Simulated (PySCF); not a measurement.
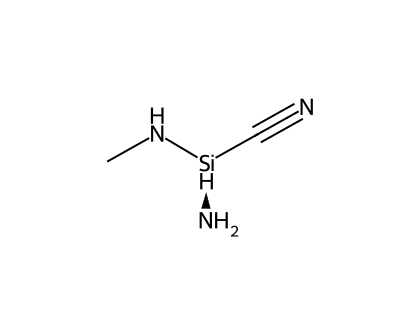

Computed geometry: GFN2-xTB optimisation. No frequency run is at hand to confirm it as a minimum. Method: PBE0/pcSseg-1, gas phase (PySCF 2.14.0).

Predict the main results.

The species is C₂H₇N₃Si (`CN[Si@H](N)C#N`).
- dipole moment: 3.87 D
- HOMO energy (Kohn–Sham orbital): −7.23 eV
- LUMO energy (Kohn–Sham orbital): −0.34 eV
- HOMO–LUMO gap: 6.89 eV

The geometry is semi-empirical. Around Si such bond lengths and angles can be off by a tenth of an ångström or more and by several degrees, and values that hang on the shape move with them.

The PBE0/pcSseg-1 NMR shielding run behind this (13 atoms in its input) took 14 s of wall time on one thread (processor not recorded).
